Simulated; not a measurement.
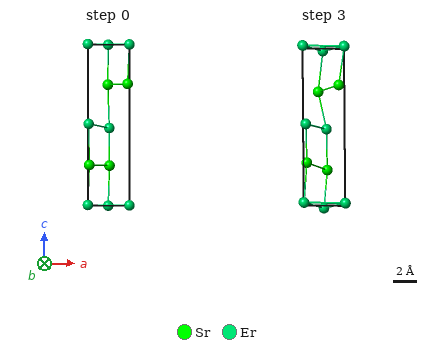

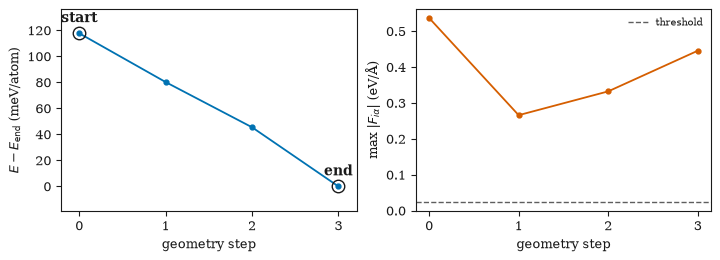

First and last geometry of a relaxation of solid SrEr (a generated structure, set up in P1) (coarse preliminary run), with the history of the run. A ball-and-stick model of the cell of the calculation, seen along the b axis.

Theory: DFT PBE, scalar-relativistic, plane waves, PAW; 4f electrons in the core of a trivalent norm-conserving potential.

Input file:
```yaml
crystal:
  lattice:
    - [1.8016089532, -3.1788910089, 0.0147548328]
    - [-5.3612661526, -3.153741223, -0.0164560793]
    - [-0.0603004359, 0.0310191334, -14.1670036791]
  atoms:
    - { symbol: Sr, position: [0.4786883269, 0.4874264386, 0.7512946472] }
    - { symbol: Sr, position: [0.5182454646, 0.5037362206, 0.2486839136] }
    - { symbol: Sr, position: [-0.0449020704, 0.007996631, 0.7574690332] }
    - { symbol: Sr, position: [0.0317762137, 0.0203972128, 0.2516443757] }
    - { symbol: Er, position: [0.9979401017, 1.0059160937, 0.0026620784] }
    - { symbol: Er, position: [1.0170397836, 0.9941631955, 0.5069282393] }
    - { symbol: Er, position: [0.4878428042, 0.4699297947, -0.0004906007] }
    - { symbol: Er, position: [0.5133693758, 0.5104344132, 0.4818083133] }
basis:
  ecutwfc: 770
kpoints:
  mp_grid: { grid: [6, 4, 2] }
hamiltonian:
  xc: pbe
  pseudopotentials:
    kind: paw
    paw: { Er: "pseudopotentials/pbe/nc/lanthanide_3plus/Er.nc.paw" }
scf:
  occupations: { method: gaussian, width: 0.2 }
  lower_state_search: "off"
output:
  forces: true
  stress: true
  eigenvalues: true
relax:
  adjacent_minimum: "off"
  f_tol: 0.025
  max_steps: 60
  cell: { stress_tol: 0.25 }
```

Command:
```bash
dft run input.yaml --threads 1 --pin off --max-ram 2560MiB --backend cpu --events-out ev --progress --plain --runs-dir out
```

Q: What do the curves and the structures tell?

A: The run was cut off at its time limit before the relaxation converged, so the last structure is only a point on the way. The largest move relative to the cell is that of Sr1, 0.57 Å roughly along [−3 1 −1]. By element the largest moves are Sr 0.57 Å, Er 0.45 Å. The volume changes by −1.9 %, with a 3.654 → 3.648 Å (−0.2 %), b 6.220 → 6.266 Å (+0.7 %), c 14.167 → 13.816 Å (−2.5 %), α 89.7° → 89.0°, β 90.5° → 91.3°, γ 89.1° → 89.7°. Near-neighbour distances that change, for instance: Sr1–Er8 3.823 → 3.371 Å, Sr2–Er8 3.303 → 3.623 Å, Sr1–Sr3 3.429 → 3.721 Å, Er5–Er7 3.410 → 3.685 Å. The space group stays P1 (No. 1). After 3 geometry steps the energy has fallen by 118 meV per atom. The largest force component goes from 0.54 to 0.45 eV/Å. The pressure goes from 0.08 to 0.08 GPa.

```json
{"step": "0", "E − E(0), meV/atom": "0.00", "largest force component, eV/Å": "0.5372", "pressure, GPa": "0.08", "volume, Å³/atom": "40.242"}
{"step": "1", "E − E(0), meV/atom": "-37.53", "largest force component, eV/Å": "0.2663", "pressure, GPa": "-0.04", "volume, Å³/atom": "40.061"}
{"step": "2", "E − E(0), meV/atom": "-72.31", "largest force component, eV/Å": "0.3327", "pressure, GPa": "-0.03", "volume, Å³/atom": "39.795"}
{"step": "3", "E − E(0), meV/atom": "-117.83", "largest force component, eV/Å": "0.4459", "pressure, GPa": "0.08", "volume, Å³/atom": "39.457"}
```

Cost: the PBE cell relaxation behind this (8 atoms in its input) was stopped at its time limit after 9.2 min of wall time on one thread of Arm Neoverse V1, with a peak memory of 1.1 GiB. The host was shared with other jobs. The program was a development build.
